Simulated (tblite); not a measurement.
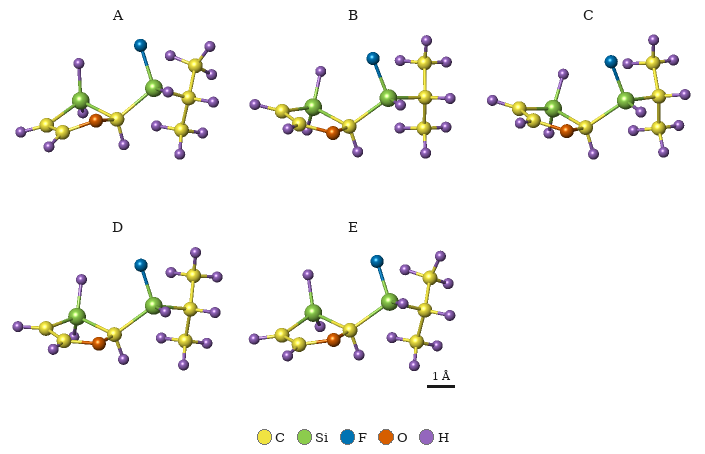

5 geometries from one relaxation of C6H13FOSi2, in shuffled order. The picture is a ball-and-stick view, seen from a free direction.

Computed with tblite 0.8.0, GFN2-xTB geometry optimisation, gas phase. 

Order the frames from highest to lowest energy.

A, E, D, B, C. They are steps 0, 25, 48, 88, 146, at +114.2 kJ/mol, +13.3 kJ/mol, +5.99 kJ/mol, +2.42 kJ/mol relative to the last. The largest moves after the best rigid fit, 1.26 Å, are those of H atoms. By element the largest moves are H 1.26 Å, F 0.91 Å, C 0.64 Å, Si 0.53 Å, O 0.40 Å. Some distances before and after: F–Si 1.713 → 1.620 Å, C–Si 1.849 → 1.898 Å, C–C 1.482 → 1.529 Å, C–H 1.129 → 1.087 Å. Among the angles between lasting bonds that change: O–C–Si 94.3° → 107.0°, O–C–H 123.0° → 111.9°, Si–C–O 113.5° → 104.1°. Groups turn about C–O by about 40°, C–O by about 35°, C–Si by about 30°. The energy falls by 114.2 kJ/mol in 146 geometry steps. The run took 3 s on 1 thread of Arm Neoverse N1 (shared host).
